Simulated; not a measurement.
# TiN/Be₂C/Au, plane by plane

A film of Be₂C between TiN and Au, with empty space beyond the electrodes. The atoms were relaxed with PBE.

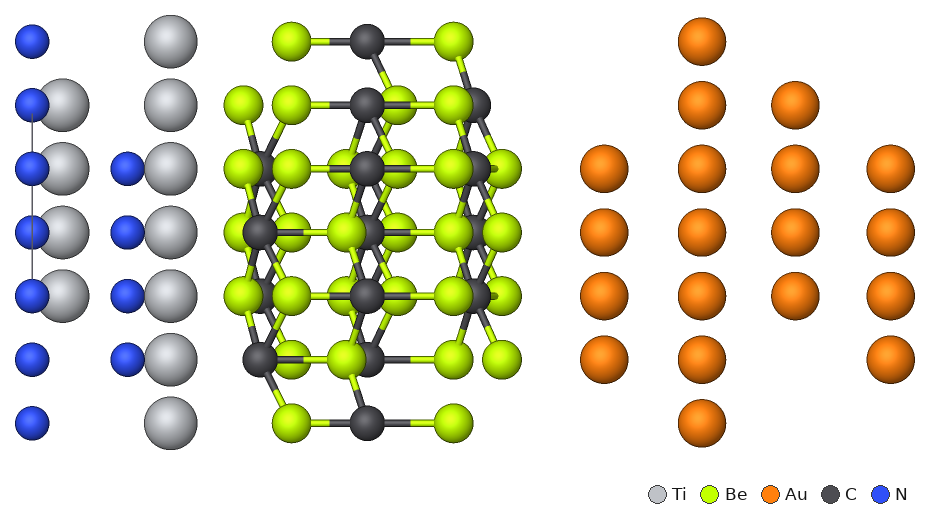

Be₂C has the fluorite structure here. Left to right the picture shows four planes of TiN, nine planes that each hold Be or C, and four planes of Au. From its first to its last plane the Be₂C film measures 6.22 Å. Next to it the electrodes' nearest planes stand 1.75 Å away on the left and 2.46 Å on the right. To share one net in the plane, the materials are stretched (+) or compressed (−) along the interface: TiN by +1.9 % and Au by +4.1 %.

| plane | atoms | distance to the next (Å) |
| --- | --- | --- |
| 1 | 1 N | 0.73 |
| 2 | 1 Ti | 1.57 |
| 3 | 1 N | 1.04 |
| 4 | 1 Ti | 1.75 |
| 5 | 1 Be | 0.40 |
| 6 | 1 C | 0.76 |
| 7 | 1 Be | 1.32 |
| 8 | 1 Be | 0.50 |
| 9 | 1 C | 0.73 |
| 10 | 1 Be | 1.35 |
| 11 | 1 Be | 0.48 |
| 12 | 1 C | 0.69 |
| 13 | 1 Be | 2.46 |
| 14 | 1 Au | 2.35 |
| 15 | 1 Au | 2.25 |
| 16 | 1 Au | 2.29 |
| 17 | 1 Au |  |

Cost of the run (relaxation of atoms, PBE, Ti2Be6Au4C3N2, 17 atoms, k-mesh 8×8×1, cutoff 420 eV): 56 s of wall time on 4 threads of Arm Neoverse V1, shared host.
